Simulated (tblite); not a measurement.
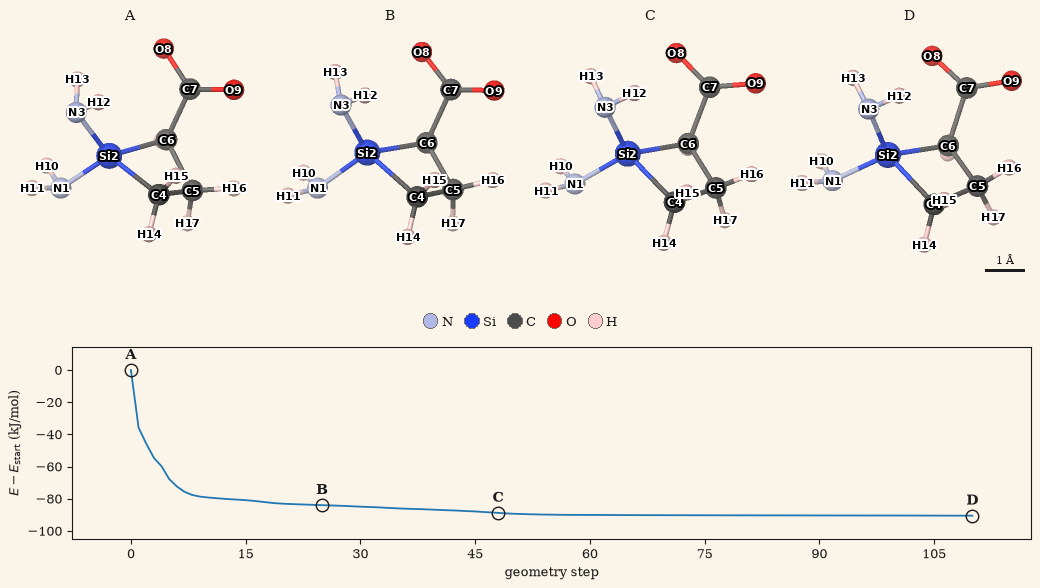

Frames of a relaxation of C₄H₉N₂O₂Si (charge −1), marked on the history of the run. The picture is a ball-and-stick view, seen face on.

All numbers below come from GFN2-xTB geometry optimisation, gas phase in tblite 0.8.0. 

What happens along the run?

Answer. The energy falls by 90.5 kJ/mol in 110 geometry steps. An H atom moves most after the best rigid fit: 0.81 Å. By element the largest moves are H 0.81 Å, O 0.55 Å, N 0.44 Å, C 0.30 Å, Si 0.04 Å. Near-neighbour distances that change, for instance: N–Si 1.665 → 1.753 Å, C–C 1.509 → 1.579 Å, C–Si 1.847 → 1.916 Å, C–Si 1.831 → 1.883 Å. Among the angles between lasting bonds that change: N–Si–N 100.3° → 108.5°, Si–N–H 105.5° → 113.5°, N–Si–C 118.2° → 111.4°. Among other motions, torsion angles change about C–C by about 30°, N–Si by about 30°, C–C by about 25°. From step 0 to 25: N and H atoms move most (0.27 Å), energy −83.9 kJ/mol. From step 25 to 48: an O atom moves most (0.42 Å), energy −4.82 kJ/mol. From step 48 to 110: an H atom moves most (0.28 Å), energy −1.73 kJ/mol.

```json
{"step": "0", "E − E(0), kJ/mol": "0.00"}
{"step": "1", "E − E(0), kJ/mol": "-35.80"}
{"step": "2", "E − E(0), kJ/mol": "-45.72"}
{"step": "3", "E − E(0), kJ/mol": "-54.56"}
{"step": "4", "E − E(0), kJ/mol": "-59.79"}
{"step": "5", "E − E(0), kJ/mol": "-67.72"}
{"step": "6", "E − E(0), kJ/mol": "-72.32"}
{"step": "7", "E − E(0), kJ/mol": "-75.66"}
{"step": "8", "E − E(0), kJ/mol": "-77.62"}
{"step": "9", "E − E(0), kJ/mol": "-78.62"}
{"step": "10", "E − E(0), kJ/mol": "-79.18"}
{"step": "15", "E − E(0), kJ/mol": "-80.86"}
{"step": "21", "E − E(0), kJ/mol": "-83.29"}
{"step": "26", "E − E(0), kJ/mol": "-84.11"}
{"step": "31", "E − E(0), kJ/mol": "-85.08"}
{"step": "36", "E − E(0), kJ/mol": "-86.17"}
{"step": "42", "E − E(0), kJ/mol": "-87.23"}
{"step": "47", "E − E(0), kJ/mol": "-88.46"}
{"step": "52", "E − E(0), kJ/mol": "-89.61"}
{"step": "57", "E − E(0), kJ/mol": "-89.99"}
{"step": "63", "E − E(0), kJ/mol": "-90.10"}
{"step": "68", "E − E(0), kJ/mol": "-90.19"}
{"step": "73", "E − E(0), kJ/mol": "-90.23"}
{"step": "78", "E − E(0), kJ/mol": "-90.28"}
{"step": "84", "E − E(0), kJ/mol": "-90.32"}
{"step": "89", "E − E(0), kJ/mol": "-90.35"}
{"step": "94", "E − E(0), kJ/mol": "-90.38"}
{"step": "99", "E − E(0), kJ/mol": "-90.40"}
{"step": "105", "E − E(0), kJ/mol": "-90.46"}
{"step": "110", "E − E(0), kJ/mol": "-90.50"}
```

The GFN2-xTB geometry optimisation behind this (18 atoms in its input) needed 3.3 s of wall time on one thread of Intel Xeon at 2.5 GHz, with a peak memory of 0.18 GiB. The host was shared with other jobs.
